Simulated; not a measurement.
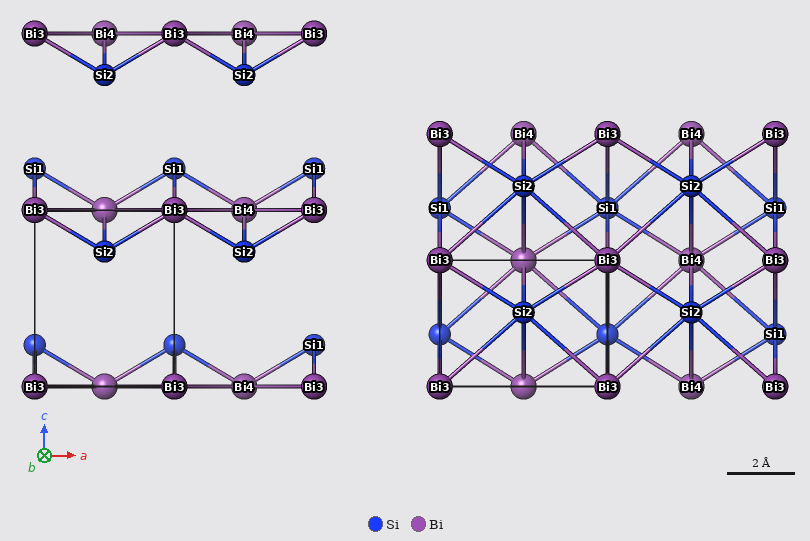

Two geometries of crystalline SiBi (built on the litharge_129 type) (coarse preliminary run), drawn at one scale. One is the start of a relaxation, the other its converged end. The picture is a ball-and-stick view of the cell of the calculation, repeated 2 × 1 × 2 with one cell outlined, seen along the b axis.

The calculation used an electronic-structure code, DFT PBE, scalar-relativistic, plane waves, PAW. Set-up: plane-wave cutoff 420 eV; k-point mesh 4 × 4 × 4; occupations gaussian; smearing width 0.1 eV; no spin polarisation; cell and atoms relaxed; force threshold 0.04 eV/Å; at most 70 steps.

Question: Which geometry has the lower energy?

Answer: The right one is the relaxed one. Case: litharge type (P4/nmm, No. 129). The energy falls by 6.197 eV per cell of the calculation in 14 accepted moves (19 points after the start). The largest force component goes from 6.3 to 0.0014 eV/Å. The pressure goes from 45.81 to 0.09 GPa. The line search rejected the trial steps at points 9, 12, 14 of the run. The SCF was repeated twice at an unchanged geometry on a basis and grid sized afresh for the cell, which shifted the energy by 58.7 meV per cell of the calculation at most. The largest moves relative to the cell, 0.68 Å, are those of Si1 and Si2. Si2 goes along −c. Bi stays in place. Cell: a = b 4.222 → 5.071 Å (+20.1 %), c 5.335 → 3.817 Å (−28.5 %). Volume +3.2 %. Among the contacts that change: Si1–Bi3 4.595 → 3.383 Å, Bi3–Bi4 2.986 → 3.586 Å, Si1–Bi3 (another image) 2.456 → 2.987 Å. Among the angles between lasting bonds that change: Si1–Bi3–Si1 118.6° → 116.2°, Bi3–Si1–Bi3 118.6° → 116.2°. The space group stays P4/nmm (No. 129).

Limits of the set-up: the k-point mesh is coarse for a cell with partly filled bands.

The PBE cell relaxation behind this (4 atoms in its input) needed 49 s of wall time on one thread of Arm Neoverse V2, with a peak memory of 0.36 GiB. The command was `dft run input.yaml --threads 1 --pin off --max-ram 2560MiB --backend cpu --events-out ev --progress --plain --runs-dir out`. The host was shared, so the time is rough. The program was a development build.
